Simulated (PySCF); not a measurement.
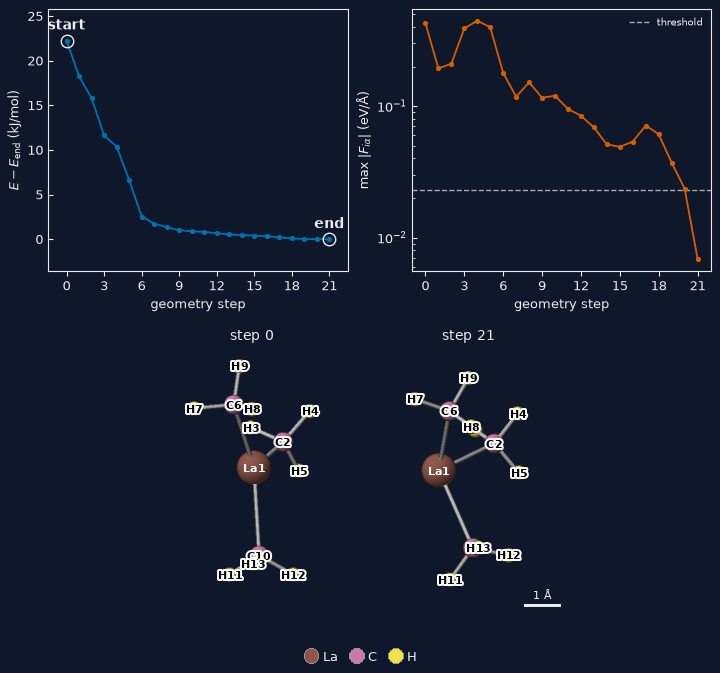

First and last geometry of a relaxation of C₃H₉La, with the history of the run. Style: ball-and-stick. Shown from a free direction.

The start is a saddle point found before, displaced along its imaginary mode.

The calculation used RKS B3LYP, La lcecp-1-SVP with ECP46, C def2-SVP, H def2-SVP; non-relativistic Hamiltonian with scalar-relativistic core potentials; density fitting (PySCF).

The input:
```
mol = gto.M(atom='''
La    -0.00000     0.00000    -0.03283
C      2.53557    -0.02479     0.10685
H      2.91233     0.36198    -0.88714
H      2.99064     0.66334     0.87305
H      3.01334    -1.02548     0.25000
C     -1.24632     2.20826     0.10685
H     -1.76965     2.34116    -0.88714
H     -2.06979     2.25830     0.87305
H     -0.61858     3.12237     0.25000
C     -1.28925    -2.18347     0.10685
H     -1.14268    -2.70314    -0.88714
H     -0.92085    -2.92164     0.87305
H     -2.39476    -2.09689     0.25000''',
    basis={'La': 'lcecp-1-SVP', 'C': 'def2-SVP', 'H': 'def2-SVP'},
    ecp={'La': 'lcecp-1-SVP'},
    charge=0, spin=0)
mf = dft.RKS(mol, xc='B3LYP')
mf.grids.atom_grid = (50, 194)  # f atoms: at least (60, 302), unpruned
mf = mf.density_fit()  # La AutoAux, C def2-universal-JKFIT, H def2-universal-JKFIT
mf.conv_tol = 1e-08; mf.max_cycle = 55
mf.kernel(dm0)
# quasi-Newton relaxation in Cartesian coordinates to a largest gradient under 0.00045 Eh/bohr, steps kept in the point group
```

Run as
```bash
OMP_NUM_THREADS=2 python run.py
```

**Did the run converge, and what did it change?**

It converged. La1 moves most after the best rigid fit: 0.92 Å. Largest moves by element: La 0.92 Å, H 0.60 Å, C 0.24 Å. Among the contacts that change: La1–C10 2.540 → 2.509 Å, C10–H11 1.131 → 1.110 Å, C10–H13 1.118 → 1.108 Å. Among the angles between lasting bonds that change: C2–La1–C6 119.7° → 105.7°, La1–C10–H11 106.3° → 113.5°, La1–C10–H12 115.8° → 111.1°. Over 21 geometry steps the energy falls by 22.3 kJ/mol. The largest force component goes from 0.43 to 0.0069 eV/Å.

Time and hardware: the PySCF run behind this (13 atoms in its input) needed 1.8 min on 2 threads of AMD EPYC 9R45 (Zen 5). The host was shared with other jobs.
